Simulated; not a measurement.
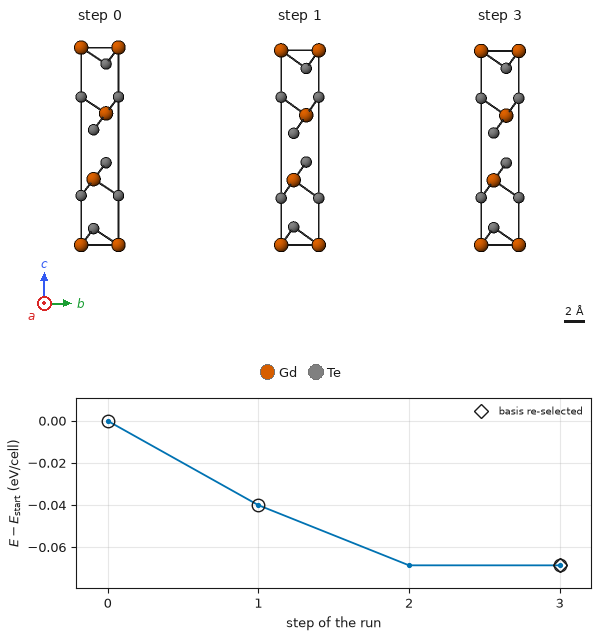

Frames of a relaxation of solid GdTe₂ (built on the CdCl2 type), marked on the history of the run. A ball-and-stick model of the conventional cell (3 times the calculation's cell), seen along the a axis. Lengths and directions refer to the drawn axes.

Case: volume 36.598 Å^3/atom.

Computed with DFT PBE+U, scalar-relativistic, plane waves, PAW. (plane-wave cutoff 420 eV; k-point mesh 8 × 8 × 8; occupations gaussian; smearing width 0.05 eV; U Gd 6.0 eV; collinear spin; cell relaxed at fixed volume; force threshold 0.04 eV/Å; at most 40 steps)

**Describe the path.**

The largest moves relative to the cell, 0.12 Å, are those of Te atoms. Gd stays in place. The drawn cell changes at constant volume: a = b 4.363 → 4.401 Å (+0.9 %), c 19.983 → 19.639 Å (−1.7 %). Near-neighbour distances that change, for instance: Gd–Te 3.017 → 3.087 Å. The space group stays R-3m (No. 166). After 2 accepted moves (3 points after the start) the energy has fallen by 68.6 meV per cell of the calculation. The largest force component goes from 0.56 to 0.032 eV/Å. The pressure goes from 2.84 to 0.39 GPa. At 1 point the geometry stayed and the basis and grid were re-selected for the new cell (energy shift of less than 0.05 meV per cell of the calculation at most each time). Cost: 92 s on 2 threads of Arm Neoverse V2, on a shared host, peak memory 0.81 GiB. From step 0 to 1: Te atoms move most (0.19 Å), energy −40.0 meV per cell of the calculation. From step 1 to 3: Te atoms move most (0.07 Å), energy −28.6 meV per cell of the calculation.
